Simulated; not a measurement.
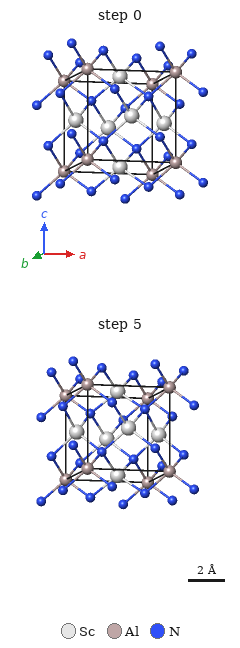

The structure of crystalline Sc₃AlN₄ (a generated structure, set up in P-43m) (coarse preliminary run) before (top) and after (bottom) a relaxation, at one scale.

The picture is a ball-and-stick view of the cell of the calculation, seen from a free direction.

Theory: DFT PBE, scalar-relativistic, plane waves, PAW.

Input
```yaml
crystal:
  lattice:
    - [5.1398282309, 0.0, 0.0]
    - [0.0, 5.1398282309, 0.0]
    - [0.0, 0.0, 5.1398282309]
  atoms:
    - { symbol: Sc, position: [0.5, 0.5, 0.0] }
    - { symbol: Sc, position: [0.5, 0.0, 0.5] }
    - { symbol: Sc, position: [0.0, 0.5, 0.5] }
    - { symbol: Al, position: [0.0, 0.0, 0.0] }
    - { symbol: "N", position: [0.75571442, 0.75571442, 0.24428558] }
    - { symbol: "N", position: [0.75571442, 0.24428558, 0.75571442] }
    - { symbol: "N", position: [0.24428558, 0.75571442, 0.75571442] }
    - { symbol: "N", position: [0.24428558, 0.24428558, 0.24428558] }
basis:
  ecutwfc: 420
kpoints:
  mp_grid: { grid: [4, 4, 4] }
hamiltonian:
  xc: pbe
scf:
  occupations: { method: gaussian, width: 0.1 }
output:
  forces: true
  stress: true
  eigenvalues: true
relax:
  adjacent_minimum: "off"
  f_tol: 0.05
  max_steps: 80
  cell: { stress_tol: 0.5 }
```

Command:
```bash
dft run input.yaml --threads 4 --pin off --max-ram 12288MiB --backend cpu --events-out ev --progress --plain --runs-dir out
```

> Summarise the run.

The largest moves relative to the cell, 0.060 Å, are those of N5, N6, N7 and N8. N8 goes along [−1 −1 −1]. Al and Sc stay in place. Cell: a = b = c 5.140 → 4.773 Å (−7.1 %). Volume −19.9 %. Some distances before and after: Sc1–Sc2 3.634 → 3.375 Å, Al4–N5 2.175 → 1.959 Å, Sc1–N5 2.243 → 2.105 Å. Bond angles that change, for instance: N5–Sc2–N7 111.9° → 115.0°. The space group stays P-43m (No. 215). After 4 accepted moves (5 points after the start) the energy has fallen by 2.225 eV per cell of the calculation. The largest force component goes from 0.19 to 0.0084 eV/Å. Pressure: −21.03 GPa at the start and −0.38 GPa at the end. At 1 point the geometry stayed and the basis and grid were re-selected for the new cell (energy shift of 19.4 meV per cell of the calculation at most each time).

Run time: the PBE cell relaxation behind this (8 atoms in its input) took 3 s on 4 threads of AMD EPYC 9R45 (Zen 5), with a peak memory of 0.51 GiB. The host was shared, so the time is rough. The program was a development build.
